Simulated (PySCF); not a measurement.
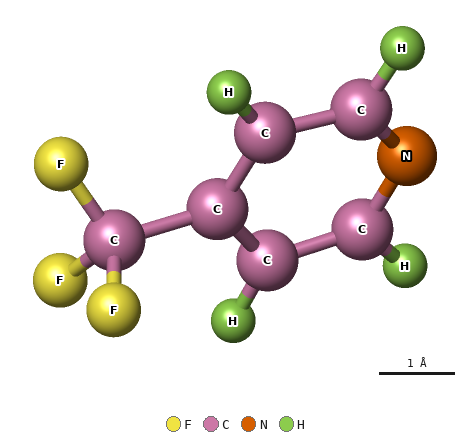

**Figure 1.** The input geometry (ball-and-stick view, seen at a tilt).

Run report: C6H4F3N, geometry relaxation

- system: C6H4F3N (4-(trifluoromethyl)pyridine)
- method: PBE0-D3(BJ)/def2-SVP geometry optimisation, gas phase (PySCF 2.14.0)

It belongs to a series of runs on one base structure; here: H on C replaced by CF3.

**What the program printed**
```
step   0  E = -584.29229435  max force = 0.033629
step   1  E = -584.29570878  max force = 0.015604
step   2  E = -584.29626769  max force = 0.006275
step   3  E = -584.29656922  max force = 0.005880
step   4  E = -584.29655972  max force = 0.003927
step   5  E = -584.29675652  max force = 0.001777
step   6  E = -584.29679928  max force = 0.001204
step   7  E = -584.29681477  max force = 0.000856
step   8  E = -584.29682092  max force = 0.000630
step   9  E = -584.29681917  max force = 0.000623
step  10  E = -584.29681049  max force = 0.000348
step  11  E = -584.29680046  max force = 0.000330
step  12  E = -584.29678410  max force = 0.000505
step  13  E = -584.29678700  max force = 0.000262
optimisation converged
```

**Trajectory as extended XYZ (Å, eV, eV/Å), 8 of the 14 frames kept, from step=0 to step=13**
```
14
Properties=species:S:1:pos:R:3:forces:R:3 step=0 energy=-15899.40317
F     2.5691    0.0702    1.0537   -0.7774   0.0254  -0.6770
C     1.9570   -0.0623   -0.1553    1.7293   0.2536   0.0575
F     2.3939   -1.2218   -0.6555   -0.2940   0.0084   0.0171
F     2.4868    0.9142   -0.9414   -0.8376  -0.5359   0.5776
C     0.4583   -0.0228   -0.0614    0.3590   0.5425   0.1268
C    -0.2146    1.1996   -0.1538    0.4740  -0.9940   0.0716
C    -1.5839    1.1703   -0.0315   -0.1944   0.6761  -0.0449
N    -2.2704    0.0733    0.1703   -1.1524  -0.2277   0.2383
C    -1.6388   -1.0716    0.2958    0.0777  -0.3448  -0.2322
C    -0.2594   -1.1858    0.1829   -0.1991   0.5755  -0.0882
H     0.3149    2.1126   -0.3139    0.4605   0.7517  -0.1892
H    -2.1662    2.0836   -0.0996   -0.1265   0.4125  -0.0685
H    -2.2781   -1.9409    0.4384    0.0253  -0.3391   0.1488
H     0.2242   -2.1336    0.2635    0.4557  -0.8043   0.0623
14
Properties=species:S:1:pos:R:3:forces:R:3 step=2 energy=-15899.51129
F     2.5992    0.3103    0.9088   -0.0135   0.1470   0.2318
C     1.9808   -0.0341   -0.2184    0.0260   0.1338  -0.1401
F     2.4055   -1.2571   -0.5299   -0.0467  -0.1149  -0.1292
F     2.4103    0.8009   -1.1727   -0.1861  -0.0529   0.1042
C     0.4773    0.0093   -0.0648   -0.1455  -0.0621  -0.0377
C    -0.2478    1.1969   -0.1651    0.2138  -0.0410  -0.0134
C    -1.6291    1.1393    0.0111   -0.0768   0.1396  -0.0237
N    -2.3048    0.0226    0.2650   -0.0001  -0.0027  -0.0054
C    -1.6124   -1.1071    0.3574    0.1223   0.1328  -0.0041
C    -0.2270   -1.1612    0.2012    0.0921  -0.3227   0.0515
H     0.2493    2.1438   -0.3825   -0.0117   0.0224  -0.0081
H    -2.2230    2.0570   -0.0645    0.0107   0.0170  -0.0010
H    -2.1803   -2.0207    0.5669    0.0182   0.0059  -0.0120
H     0.2976   -2.1150    0.2816   -0.0028  -0.0020  -0.0128
14
Properties=species:S:1:pos:R:3:forces:R:3 step=4 energy=-15899.51924
F     2.5547    0.3372    0.9371    0.0387  -0.0796  -0.0550
C     1.9659   -0.0186   -0.2091   -0.0715  -0.0748  -0.0371
F     2.4292   -1.2213   -0.5546    0.0569   0.0615   0.0699
F     2.3531    0.8541   -1.1416    0.0826  -0.0126   0.0199
C     0.4680   -0.0221   -0.0668    0.1047   0.0553  -0.0107
C    -0.2210    1.1830   -0.1727   -0.2019  -0.1906   0.0458
C    -1.6025    1.1398    0.0026   -0.1310   0.1207   0.0003
N    -2.2881    0.0291    0.2626   -0.0229   0.0067   0.0024
C    -1.6177   -1.1149    0.3596    0.1146   0.1770  -0.0624
C    -0.2343   -1.1946    0.1983    0.0351  -0.0580   0.0332
H     0.2945    2.1195   -0.3936   -0.0139  -0.0249   0.0088
H    -2.1867    2.0636   -0.0750   -0.0231   0.0032  -0.0006
H    -2.2018   -2.0177    0.5716   -0.0007   0.0227  -0.0076
H     0.2820   -2.1522    0.2758    0.0324  -0.0065  -0.0070
14
Properties=species:S:1:pos:R:3:forces:R:3 step=6 energy=-15899.52576
F     2.5602    0.3111    0.9471   -0.0110   0.0315   0.0336
C     1.9707   -0.0233   -0.2042    0.0429  -0.0174   0.0066
F     2.4273   -1.2284   -0.5455   -0.0081  -0.0322  -0.0405
F     2.3843    0.8476   -1.1275   -0.0391  -0.0118   0.0334
C     0.4702   -0.0154   -0.0682    0.0433   0.0387  -0.0258
C    -0.2342    1.1824   -0.1731   -0.0172  -0.0449  -0.0040
C    -1.6168    1.1441   -0.0013   -0.0075   0.0577  -0.0092
N    -2.2963    0.0305    0.2566    0.0292  -0.0028  -0.0106
C    -1.6121   -1.1048    0.3509   -0.0145  -0.0619   0.0155
C    -0.2284   -1.1899    0.1957   -0.0146   0.0407   0.0104
H     0.2776    2.1210   -0.3931    0.0017  -0.0006   0.0031
H    -2.2026    2.0668   -0.0800    0.0003   0.0044  -0.0009
H    -2.1932   -2.0094    0.5622   -0.0021  -0.0059  -0.0073
H     0.2889   -2.1474    0.2747   -0.0033   0.0045  -0.0042
14
Properties=species:S:1:pos:R:3:forces:R:3 step=7 energy=-15899.52618
F     2.5572    0.3001    0.9601   -0.0030   0.0004   0.0059
C     1.9726   -0.0262   -0.1965    0.0030   0.0129   0.0100
F     2.4266   -1.2302   -0.5463   -0.0028  -0.0011  -0.0107
F     2.3890    0.8508   -1.1116   -0.0007  -0.0014   0.0109
C     0.4719   -0.0141   -0.0672   -0.0282  -0.0124   0.0046
C    -0.2345    1.1818   -0.1746    0.0282   0.0440  -0.0181
C    -1.6178    1.1470   -0.0075    0.0191  -0.0432   0.0013
N    -2.2961    0.0317    0.2478   -0.0150   0.0055  -0.0034
C    -1.6133   -1.1046    0.3454   -0.0021   0.0036  -0.0005
C    -0.2290   -1.1874    0.1958   -0.0007  -0.0083   0.0060
H     0.2785    2.1201   -0.3926    0.0034   0.0040   0.0005
H    -2.2029    2.0700   -0.0877    0.0027  -0.0027  -0.0015
H    -2.1951   -2.0096    0.5534   -0.0011   0.0004  -0.0051
H     0.2884   -2.1446    0.2760   -0.0028  -0.0017   0.0000
14
Properties=species:S:1:pos:R:3:forces:R:3 step=9 energy=-15899.52630
F     2.5355    0.2500    1.0253   -0.0020  -0.0178  -0.0184
C     1.9751   -0.0355   -0.1544   -0.0118  -0.0062   0.0176
F     2.4269   -1.2318   -0.5339    0.0029   0.0096   0.0254
F     2.4174    0.8658   -1.0314    0.0229   0.0207  -0.0227
C     0.4724   -0.0154   -0.0585   -0.0126  -0.0092   0.0147
C    -0.2241    1.1843   -0.1836    0.0028   0.0034  -0.0008
C    -1.6106    1.1538   -0.0434   -0.0091  -0.0234   0.0030
N    -2.2996    0.0423    0.2000   -0.0070   0.0043  -0.0005
C    -1.6250   -1.0977    0.3141    0.0034   0.0320  -0.0119
C    -0.2386   -1.1853    0.1935    0.0116  -0.0128  -0.0046
H     0.2976    2.1199   -0.3926    0.0004  -0.0024   0.0001
H    -2.1904    2.0790   -0.1355    0.0008   0.0001  -0.0051
H    -2.2151   -2.0001    0.5098   -0.0017   0.0043  -0.0007
H     0.2737   -2.1443    0.2849   -0.0005  -0.0027   0.0039
14
Properties=species:S:1:pos:R:3:forces:R:3 step=11 energy=-15899.52579
F     2.5100    0.2148    1.0954   -0.0035   0.0101   0.0054
C     1.9782   -0.0478   -0.1021    0.0036  -0.0140   0.0014
F     2.4309   -1.2424   -0.4856   -0.0017  -0.0029   0.0074
F     2.4521    0.8621   -0.9548   -0.0038   0.0002  -0.0043
C     0.4733   -0.0183   -0.0450    0.0170   0.0037  -0.0020
C    -0.2118    1.1851   -0.1932   -0.0114  -0.0109   0.0112
C    -1.6018    1.1634   -0.0891   -0.0013   0.0147  -0.0052
N    -2.3045    0.0577    0.1388    0.0038  -0.0049  -0.0009
C    -1.6396   -1.0857    0.2736   -0.0031  -0.0025   0.0007
C    -0.2510   -1.1835    0.1916    0.0012   0.0062  -0.0102
H     0.3215    2.1166   -0.3908   -0.0001  -0.0011  -0.0025
H    -2.1726    2.0923   -0.1991   -0.0007   0.0000  -0.0048
H    -2.2409   -1.9836    0.4551   -0.0001  -0.0003   0.0008
H     0.2516   -2.1459    0.2997    0.0000   0.0015   0.0030
14
Properties=species:S:1:pos:R:3:forces:R:3 step=13 energy=-15899.52542
F     2.4807    0.2028    1.1623   -0.0021   0.0134   0.0110
C     1.9801   -0.0592   -0.0486    0.0078   0.0012  -0.0095
F     2.4363   -1.2570   -0.4175   -0.0012  -0.0049   0.0027
F     2.4820    0.8468   -0.8901   -0.0092  -0.0072   0.0022
C     0.4745   -0.0211   -0.0321    0.0076   0.0000  -0.0052
C    -0.2002    1.1853   -0.2023   -0.0051  -0.0007   0.0050
C    -1.5926    1.1721   -0.1361    0.0064   0.0055  -0.0051
N    -2.3070    0.0711    0.0768   -0.0011  -0.0072  -0.0013
C    -1.6524   -1.0755    0.2329   -0.0024  -0.0022   0.0038
C    -0.2626   -1.1814    0.1883   -0.0018   0.0026  -0.0019
H     0.3437    2.1129   -0.3888    0.0002   0.0005  -0.0014
H    -2.1548    2.1037   -0.2660   -0.0010  -0.0014  -0.0008
H    -2.2633   -1.9694    0.4017    0.0003  -0.0005   0.0001
H     0.2310   -2.1464    0.3138    0.0015   0.0009   0.0003
```

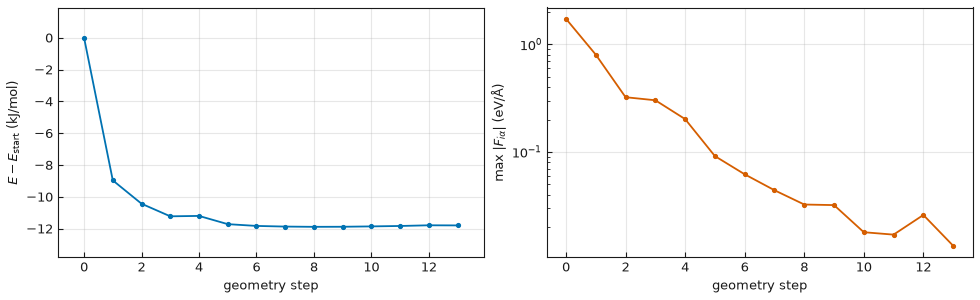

**Figure 2.** Progress of the relaxation, step by step (steps are counted from 0).

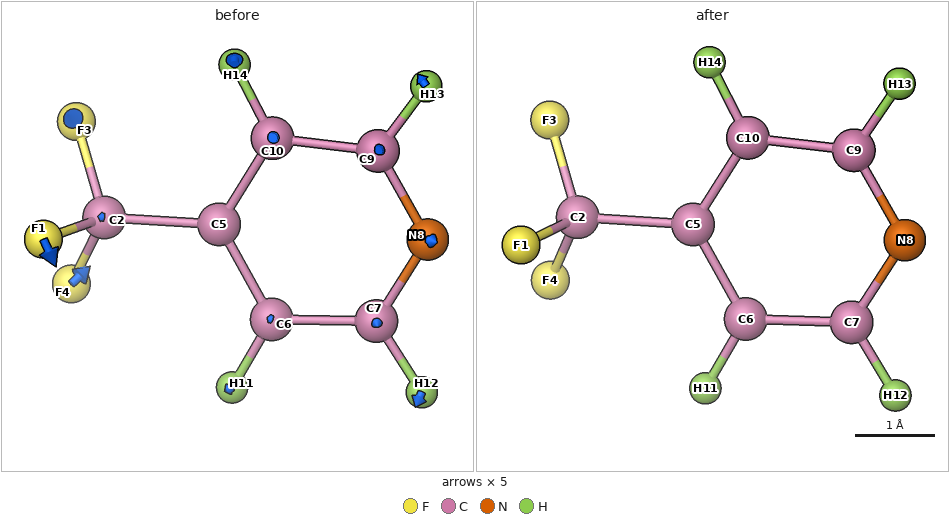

**Figure 3.** Before (left) and after (right) the relaxation, at one scale (ball-and-stick view, seen at a tilt). The blue arrows give the displacements, magnified 5 times. After 13 geometry steps the energy has fallen by 11.8 kJ/mol. Largest force component: 1.7 eV/Å at the start, 0.013 eV/Å at the end. F1 moves most after the best rigid fit: 0.083 Å. Largest moves by element: F 0.083 Å, H 0.053 Å, N 0.037 Å, C 0.029 Å. Distances before and after: C2–F4 1.361 → 1.335 Å, F1–C2 1.362 → 1.336 Å, C10–H14 1.067 → 1.091 Å, C7–N8 1.310 → 1.330 Å. Among the angles that change: F4–C2–C5 113.9° → 111.4°. (Atoms are counted from 1 in the order of the input.)

This output came from the following input.

**Input file**
```
{"job": {"xc": "PBE0", "basis": "def2-SVP", "d3": "d3bj", "grid": 1, "shake": 0.01, "kind": "geom"}, "charge": 0, "multiplicity": 1}
F      2.569080     0.070220     1.053710
C      1.956960    -0.062330    -0.155280
F      2.393870    -1.221770    -0.655490
F      2.486780     0.914180    -0.941420
C      0.458340    -0.022780    -0.061390
C     -0.214630     1.199580    -0.153850
C     -1.583930     1.170250    -0.031480
N     -2.270390     0.073290     0.170270
C     -1.638770    -1.071560     0.295800
C     -0.259370    -1.185840     0.182920
H      0.314870     2.112550    -0.313930
H     -2.166150     2.083590    -0.099580
H     -2.278060    -1.940900     0.438440
H      0.224240    -2.133560     0.263540
```

The first line tells a small driver script what to run in PySCF; the rest is the geometry in Å.

Launched with:
```bash
OMP_NUM_THREADS=1 python <driver script> task.json out
```

**Results in brief**

| quantity | value |
| --- | --- |
| outcome | converged |
| total energy | −584.296787 hartree |
| dipole moment | 0.23 D |
| point group | C1 |
| hardware | 1 CPU thread, shared host |
| wall time | 5.9 min |
| peak memory | 0.72 GiB |

Hardware: one thread of Intel Xeon at 2.5 GHz. The machine was shared with other jobs.
